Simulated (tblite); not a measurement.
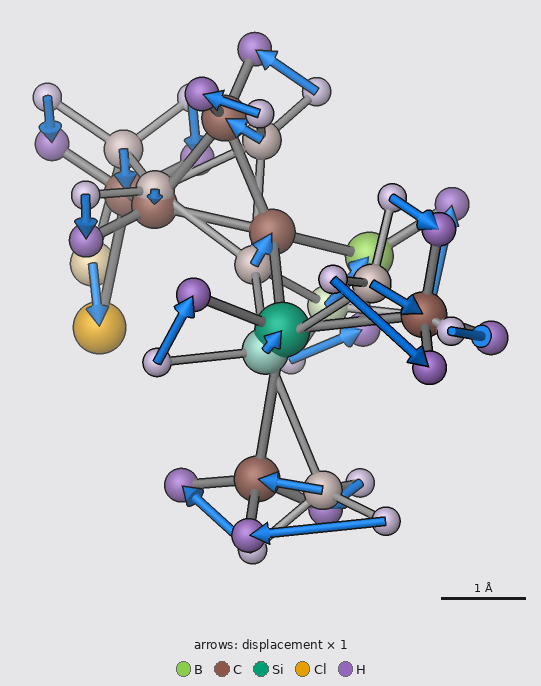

A relaxation of C₆H₁₄BClSi. The starting structure is drawn faded, the final one solid; blue arrows show the displacements, at their true length. The two geometries are superimposed by the best rigid fit.

The picture is a ball-and-stick view, seen from a free direction.

Method: tblite, GFN2-xTB geometry optimisation, gas phase. 

Which element moves most?

Answer. Hydrogen: up to 1.66 Å, against 0.86 Å for boron.

What happened in the run?

Answer. An H atom moves most after the best rigid fit: 1.66 Å. By element the largest moves are H 1.66 Å, B 0.86 Å, Cl 0.81 Å, C 0.80 Å, Si 0.34 Å. Near-neighbour distances that change, for instance: C–Si 1.844 → 1.916 Å, B–C 1.592 → 1.541 Å, C–Si 1.857 → 1.899 Å, C–H 1.126 → 1.086 Å. Among the angles between lasting bonds that change: B–C–C 115.1° → 124.3°, Si–C–C 121.2° → 113.9°, C–Si–H 112.2° → 106.3°. Among other motions, torsion angles change about C–Si by about 50°, C–Si by about 50°, C–Si by about 45°. After 224 geometry steps the energy has fallen by 0.819 eV. The run took 3.9 s on 1 thread of Arm Neoverse N1 (shared host).
